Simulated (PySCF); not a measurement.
```xyz
5
charge 0, multiplicity 1
N     2.0704    0.1859    0.0883
C     0.9285    0.0828   -0.0955
C    -0.4706   -0.0473   -0.3381
Cl   -1.4105    0.0010    1.1049
Se   -1.1160   -0.2261   -1.9590
```

What structure does this define?

The molecule is C₂ClNSe. Its SMILES string is `N#CC(Cl)=[Se]`. Among its groups: nitrile, C–Cl bond. The point group is Cs. All atoms lie on one plane. Coordination: 1 C linear; 1 C trigonal planar.

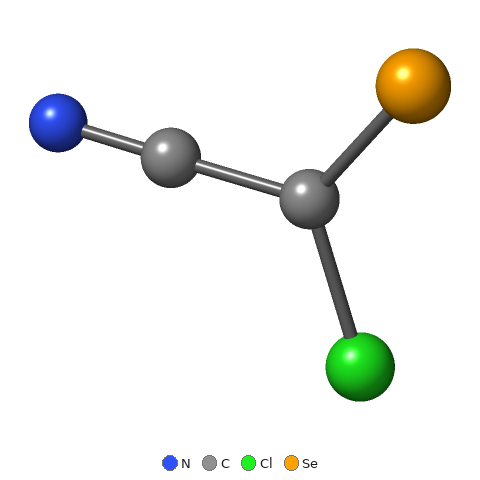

Simulated data, not a measurement (program: PySCF).

Run time: the PBE0/pcSseg-0 NMR shielding run behind this (5 atoms in its input) took 3.5 s (wall time) on one thread (processor not recorded).
